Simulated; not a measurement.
Run report: GeH$_{5}$S, geometry relaxation

- system: GeH$_{5}$S, multiplicity 2
- method: UKS BHLYP/def2-mTZVP

The input holds or restrains some coordinates. It belongs to a series of runs on one base structure; here: pulled along the bonds that form and break, towards end B.

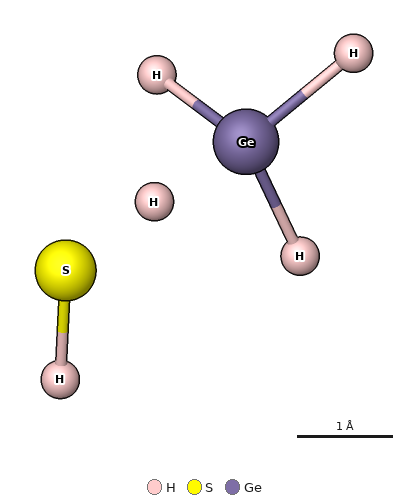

The starting structure (ball-and-stick view, seen at a tilt). Sticks mark near contacts. Bond lengths as drawn: Ge–H 1.51 Å and H–S 1.33 Å.

Input
```yaml
crystal:
  periodic: [false, false, false]
  atoms:
    - { symbol: H, position_ang: [-0.589, -0.571, -0.3959] }
    - { symbol: S, position_ang: [-1.2152, -1.703, -1.6353] }
    - { symbol: Ge, position_ang: [0.273, 0.7323, 0.8334] }
    - { symbol: H, position_ang: [-0.0341, -1.6779, -2.2433] }
    - { symbol: H, position_ang: [-0.0648, 2.1469, 0.4422] }
    - { symbol: H, position_ang: [-0.1363, 0.517, 2.2658] }
    - { symbol: H, position_ang: [1.7665, 0.5557, 0.7331] }
magnetization:
  spin_polarized: true
  initial_magnetization: 1
basis:
  gaussian: { orbitals: def2-mTZVP }
hamiltonian:
  xc: { name: BHLYP }
relax:
  f_tol: 0.15
  max_steps: 25
  restrain:
    - { distance: [0, 2], at: 1.51, k: 30.0 }
    - { distance: [1, 0], at: 2.66, k: 30.0 }
output:
  orbitals: {}
```

Machine: 2 threads of AMD EPYC (Zen 5), 16 GiB of memory available, shared host.

Command:
```bash
dft run input.yaml --threads 2 --pin off --max-ram 3072MiB --backend cpu --events-out ev --progress --plain --runs-dir out
```

What the program printed
```
The last accepted step is kept in [file] (removed where the run ends without a failure and the disk answers)
Engine: dft, x86_64-unknown-linux-gnu
Functional definition: BHLYP
  parameter a = 0.5
  exchange = (1 - a)*b88_x + a*exact_x
  correlation = lyp_c
743 factors; integrals over basis functions are off by at most 6.6e-4 eV
mean field evaluation 1: about -67431.2353 eV, gradient 1.2e1 eV
mean field evaluation 2: about -67431.5102 eV, gradient 1.1e1 eV
mean field evaluation 4: about -67431.9857 eV, gradient 7.9e-1 eV
mean field evaluation 8: about -67431.9940 eV, gradient 2.0e-2 eV
mean field evaluation 16: about -67431.9940 eV, gradient 1.5e-4 eV
mean field -67431.99397129 eV, -2478.0800713977 hartree, gradient 1.9e-5 eV, S^2 0.775802; 2 other end points of the search recorded, 0 dependent functions left out
the calculation of the forces begins
reference -67431.99414650 eV, -2478.0800778366 hartree; 27, 26 occupied and 46, 47 virtual orbitals, 743 factors
relax step   1: F+E_penalty+E_count = -67431.99397129 eV  Δ(F+E_penalty+E_count) = +0.000e0 eV  max|allowed force component| = 1.054e0 eV/Å  E_restraint = 14.74267270 eV  max|allowed force component, restraints' pulls added| = 2.698e1 eV/Å  Δτ_max = 0.0000 Å  (46 SCF iters, accepted)
  distance H 0 - Ge 2 = 1.9882 Å
  distance S 1 - H 0 = 1.7916 Å
these checks for a lower state are left out or cut short: starts, cluster_reference, orbital_swaps, neighbouring_geometries, increment
743 factors; integrals over basis functions are off by at most 6.2e-4 eV
mean field evaluation 32: about -67432.3117 eV, gradient 4.7e-5 eV
mean field -67432.31171232 eV, -2478.0917481653 hartree, gradient 1.4e-5 eV, S^2 0.758942; 0 other end points of the search recorded, 0 dependent functions left out
the calculation of the forces begins
reference -67432.31188726 eV, -2478.0917545942 hartree; 27, 26 occupied and 46, 47 virtual orbitals, 743 factors
relax step   2: F+E_penalty+E_count = -67432.31171232 eV  Δ(F+E_penalty+E_count) = -3.177e-1 eV  max|allowed force component| = 1.320e0 eV/Å  E_restraint = 5.27423700 eV  max|allowed force component, restraints' pulls added| = 1.669e1 eV/Å  Δτ_max = 0.1950 Å  (42 SCF iters, accepted)
  distance H 0 - Ge 2 = 1.7322 Å
  distance S 1 - H 0 = 2.1102 Å
these checks for a lower state are left out or cut short: starts, cluster_reference, orbital_swaps, neighbouring_geometries, increment
743 factors; integrals over basis functions are off by at most 6.0e-4 eV
mean field -67432.56423632 eV, -2478.1010282512 hartree, gradient 3.2e-6 eV, S^2 0.754531; 0 other end points of the search recorded, 0 dependent functions left out
the calculation of the forces begins
reference -67432.56441295 eV, -2478.1010347423 hartree; 27, 26 occupied and 46, 47 virtual orbitals, 743 factors
relax step   3: F+E_penalty+E_count = -67432.56423632 eV  Δ(F+E_penalty+E_count) = -2.525e-1 eV  max|allowed force component| = 7.588e-1 eV/Å  E_restraint = 0.62113187 eV  max|allowed force component, restraints' pulls added| = 4.360e0 eV/Å  Δτ_max = 0.1949 Å  (45 SCF iters, accepted)
  distance H 0 - Ge 2 = 1.5148 Å
  distance S 1 - H 0 = 2.4566 Å
these checks for a lower state are left out or cut short: starts, cluster_reference, orbital_swaps, neighbouring_geometries, increment
743 factors; integrals over basis functions are off by at most 5.9e-4 eV
mean field -67432.62255456 eV, -2478.1031714069 hartree, gradient 2.4e-6 eV, S^2 0.754313; 0 other end points of the search recorded, 0 dependent functions left out
the calculation of the forces begins
reference -67432.62273415 eV, -2478.1031780067 hartree; 27, 26 occupied and 46, 47 virtual orbitals, 743 factors
relax step   4: F+E_penalty+E_count = -67432.62255456 eV  Δ(F+E_penalty+E_count) = -5.832e-2 eV  max|allowed force component| = 2.132e-1 eV/Å  E_restraint = 0.00064498 eV  max|allowed force component, restraints' pulls added| = 1.618e-1 eV/Å  Δτ_max = 0.1599 Å  (50 SCF iters, accepted)
  distance H 0 - Ge 2 = 1.5158 Å
  distance S 1 - H 0 = 2.6631 Å
these checks for a lower state are left out or cut short: starts, cluster_reference, orbital_swaps, neighbouring_geometries, increment
743 factors; integrals over basis functions are off by at most 6.1e-4 eV
mean field evaluation 64: about -67432.6295 eV, gradient 1.7e-4 eV
mean field -67432.62946248 eV, -2478.1034252683 hartree, gradient 5.6e-6 eV, S^2 0.754312; 0 other end points of the search recorded, 0 dependent functions left out
the calculation of the forces begins
reference -67432.62964166 eV, -2478.1034318531 hartree; 27, 26 occupied and 46, 47 virtual orbitals, 743 factors
relax step   5: F+E_penalty+E_count = -67432.62946248 eV  Δ(F+E_penalty+E_count) = -6.908e-3 eV  max|allowed force component| = 1.687e-1 eV/Å  E_restraint = 0.00114287 eV  max|allowed force component, restraints' pulls added| = 7.162e-3 eV/Å  Δτ_max = 0.0294 Å  (48 SCF iters, accepted)
  distance H 0 - Ge 2 = 1.5187 Å
  distance S 1 - H 0 = 2.6610 Å
743 factors; integrals over basis functions are off by at most 6.1e-4 eV
mean field evaluation 96: about -67432.5884 eV, gradient 1.6e-1 eV
```

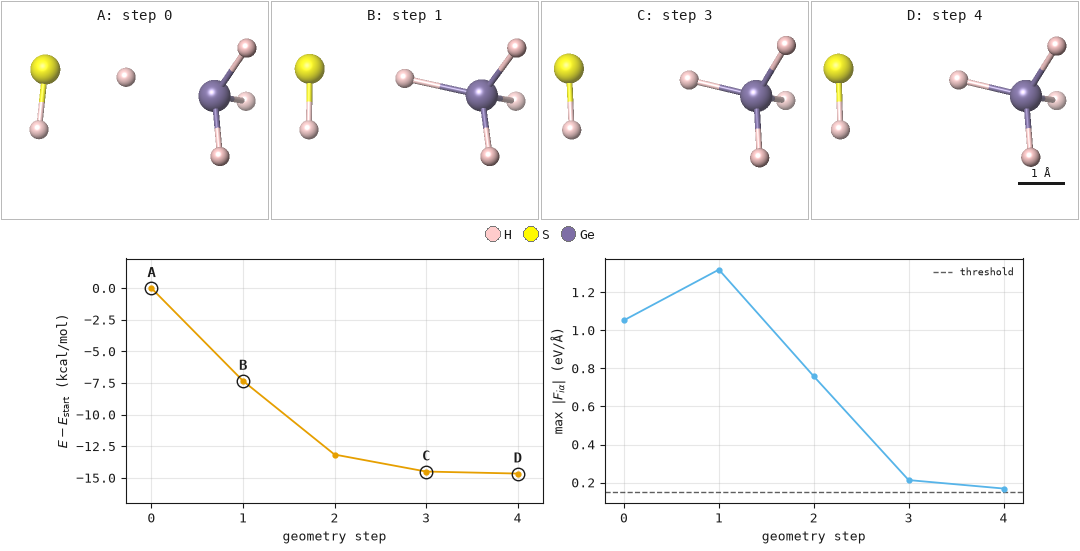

Frames of the restrained relaxation (ball-and-stick view, seen on its broad side) above the curves, on which the letters mark them (the first geometry is step 0 here and step 1 in the log).

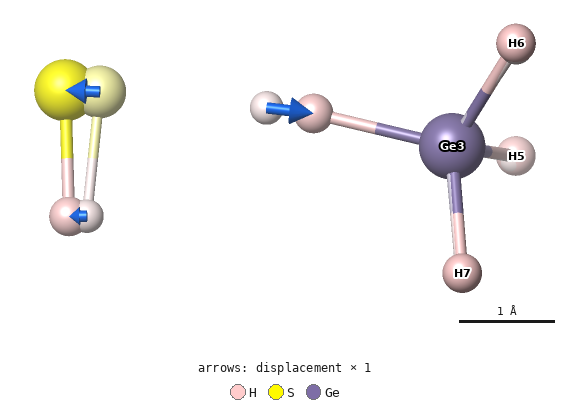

Start (faint) and end (solid) with the displacements as blue arrows, at true length (ball-and-stick view, seen on its broad side). The two geometries are laid on each other by the best rigid fit. The energy falls by 14.7 kcal/mol in 4 geometry steps. The largest force component goes from 1.1 to 0.17 eV/Å. The largest move after the best rigid fit is that of H1, 0.50 Å. Largest moves by element: H 0.50 Å, S 0.37 Å, Ge 0.03 Å. Distances before and after: H1–Ge3 1.988 → 1.519 Å, Ge3–H5 1.506 → 1.528 Å, S2–H4 1.329 → 1.346 Å. New bonds form: H1–Ge3 (1.99 → 1.52 Å). (Atoms are counted from 1 in the order of the input.)

```
mean field -67432.62946248 eV, -2478.1034252683 hartree, gradient 5.6e-6 eV, S^2 0.754312; 3 other end points of the search recorded, 0 dependent functions left out
the calculation of the forces begins
reference -67432.62964166 eV, -2478.1034318531 hartree; 27, 26 occupied and 46, 47 virtual orbitals, 743 factors
Total energy: -67432.62964166 eV, -2478.1034318531 hartree
Atom 0 at    -0.413244    -0.236048    -0.066862 Å, force    -0.103986    -0.142878    -0.133738 eV/Å
Atom 1 at    -1.325468    -1.942723    -1.893386 Å, force    -0.017765    -0.022914    -0.020551 eV/Å
Atom 2 at     0.280066     0.750028     0.856895 Å, force     0.117082     0.168740     0.156039 eV/Å
Atom 3 at    -0.079336    -1.800702    -2.381275 Å, force     0.004298    -0.003607    -0.006004 eV/Å
Atom 4 at    -0.087381     2.173597     0.442439 Å, force     0.000756    -0.001034     0.002958 eV/Å
Atom 5 at    -0.167089     0.496817     2.295038 Å, force     0.000135    -0.000237    -0.001116 eV/Å
Atom 6 at     1.792552     0.559031     0.747152 Å, force    -0.000520     0.001931     0.002412 eV/Å
Dipole moment:     0.216595     0.063293    -0.033496 e Å
```

Trajectory as extended XYZ (Å, eV, eV/Å), 5 frames, from step=1 to step=5
```
7
Properties=species:S:1:pos:R:3:forces:R:3 step=1 energy=-67431.99397
H    -0.5890   -0.5710   -0.3959    0.1789   0.2200   0.0875
S    -1.2152   -1.7030   -1.6353    0.0624   0.7705   1.0535
Ge    0.2730    0.7323    0.8334   -0.4682  -0.8243  -0.8112
H    -0.0341   -1.6779   -2.2433    0.3730  -0.0027  -0.2055
H    -0.0648    2.1469    0.4422   -0.2574   0.3234  -0.3023
H    -0.1363    0.5170    2.2658   -0.2953  -0.2708   0.3535
H     1.7665    0.5557    0.7331    0.4066  -0.2161  -0.1755
7
Properties=species:S:1:pos:R:3:forces:R:3 step=2 energy=-67432.31171
H    -0.5154   -0.4458   -0.2658    0.8006   1.3196   1.2418
S    -1.2600   -1.7813   -1.7202   -0.1263   0.0081   0.0855
Ge    0.2465    0.6919    0.7952   -0.4324  -0.7329  -0.6906
H    -0.0325   -1.6782   -2.2446    0.1449  -0.0154  -0.0985
H    -0.0666    2.1454    0.4399   -0.2027  -0.1014  -0.2519
H    -0.1382    0.5145    2.2643   -0.2170  -0.2653  -0.0960
H     1.7663    0.5535    0.7312    0.0328  -0.2126  -0.1904
7
Properties=species:S:1:pos:R:3:forces:R:3 step=3 energy=-67432.56424
H    -0.4411   -0.3200   -0.1368   -0.1436  -0.0899  -0.0734
S    -1.3123   -1.8777   -1.8248    0.3085  -0.0007  -0.1665
Ge    0.2360    0.6761    0.7820    0.5592   0.7588   0.6914
H    -0.0350   -1.6787   -2.2439   -0.3346  -0.0796   0.0738
H    -0.0700    2.1408    0.4356   -0.1525  -0.2002  -0.1932
H    -0.1418    0.5097    2.2601   -0.1573  -0.2123  -0.1709
H     1.7643    0.5499    0.7278   -0.0797  -0.1760  -0.1612
7
Properties=species:S:1:pos:R:3:forces:R:3 step=4 energy=-67432.62255
H    -0.4108   -0.2273   -0.0608   -0.1413  -0.2132  -0.1749
S    -1.3251   -1.9380   -1.8856    0.1244  -0.0031  -0.0720
Ge    0.2853    0.7534    0.8618    0.1052   0.1656   0.1428
H    -0.0706   -1.7796   -2.3627   -0.1366  -0.0226   0.0460
H    -0.1009    2.1705    0.4176    0.0851  -0.0876   0.1125
H    -0.1780    0.4818    2.2999    0.0884   0.0836  -0.1212
H     1.8001    0.5391    0.7298   -0.1252   0.0772   0.0668
7
Properties=species:S:1:pos:R:3:forces:R:3 step=5 energy=-67432.62946
H    -0.4132   -0.2360   -0.0669   -0.1040  -0.1429  -0.1337
S    -1.3255   -1.9427   -1.8934   -0.0178  -0.0229  -0.0206
Ge    0.2801    0.7500    0.8569    0.1171   0.1687   0.1560
H    -0.0793   -1.8007   -2.3813    0.0043  -0.0036  -0.0060
H    -0.0874    2.1736    0.4424    0.0008  -0.0010   0.0030
H    -0.1671    0.4968    2.2950    0.0001  -0.0002  -0.0011
H     1.7926    0.5590    0.7472   -0.0005   0.0019   0.0024
```

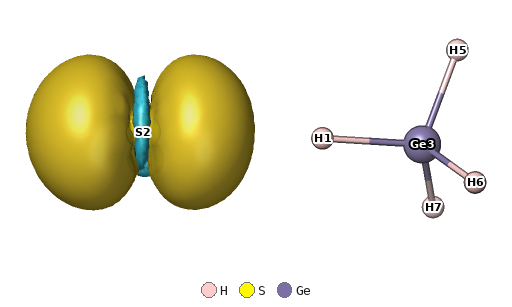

Isosurfaces of the spin density (α minus β) at +0.02 (yellow) and −0.02 e/Å³ (cyan), seen from the side. The unpaired spin (1 electron) lies mostly on S2 (about 0.9), in electrons by Hirshfeld's partition.

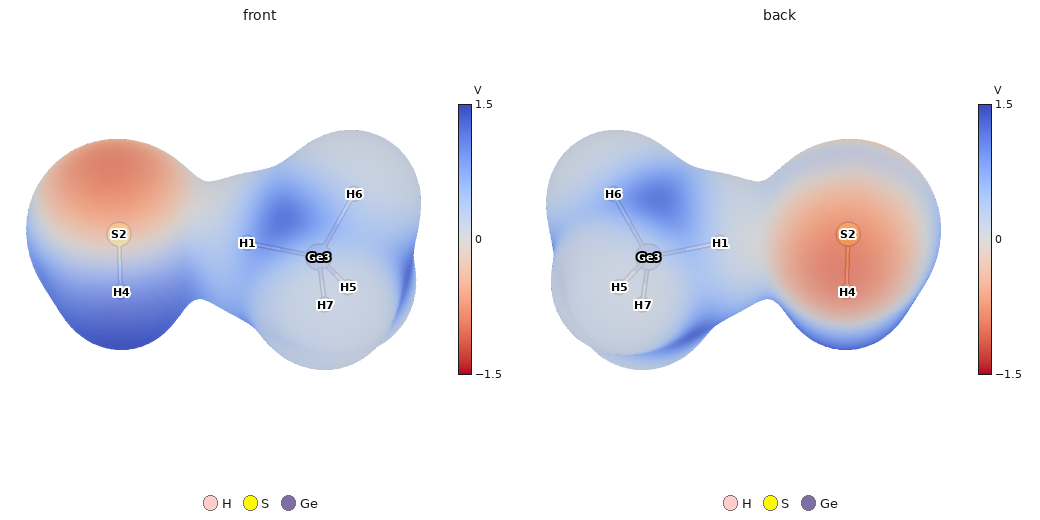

The electrostatic potential painted on the density surface at 0.002 e/bohr³, seen at a tilt and from behind; red is negative and blue positive.

Summary

- outcome: converged under the restraints of the input
- total energy: −67432.6296 eV
- mean-field energy: −67432.6296 eV
- ⟨S²⟩: 0.754
- largest force (length of the vector) at the end, held atoms and coordinates included: 0.258 eV/Å
- wall time: 5.4 s (CPU time 10 s)
- peak memory: 0.23 GiB
